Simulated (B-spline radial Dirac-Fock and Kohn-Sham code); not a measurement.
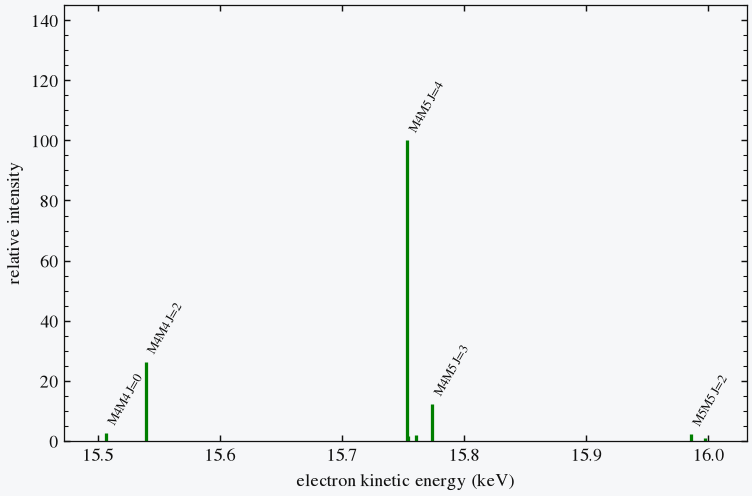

The Auger multiplet of an L2 hole with both final holes in M45, lines labelled by the leading pair of holes and J, as sticks. Kinetic energies count from the vacuum level; very weak lines are left out. Lines are named by their largest jj component, which in light atoms can differ from the customary names. The figure is for berkelium in charge state +1 (Bk⁺) in the configuration [Rn] 5f8 6d1 7s1, which is not the ground configuration. Level of theory: Dirac–Fock ΔSCF energies in intermediate coupling of the two holes, Coulomb rates, valence shells as spectators; calculated with a radial B-spline solver.

**How wide is the L2 level from this decay?**

0.645 eV from this multiplet.

**Which line is strongest?**

L2-M4M5 J=4 at 15.75 keV, 67 % of the multiplet.
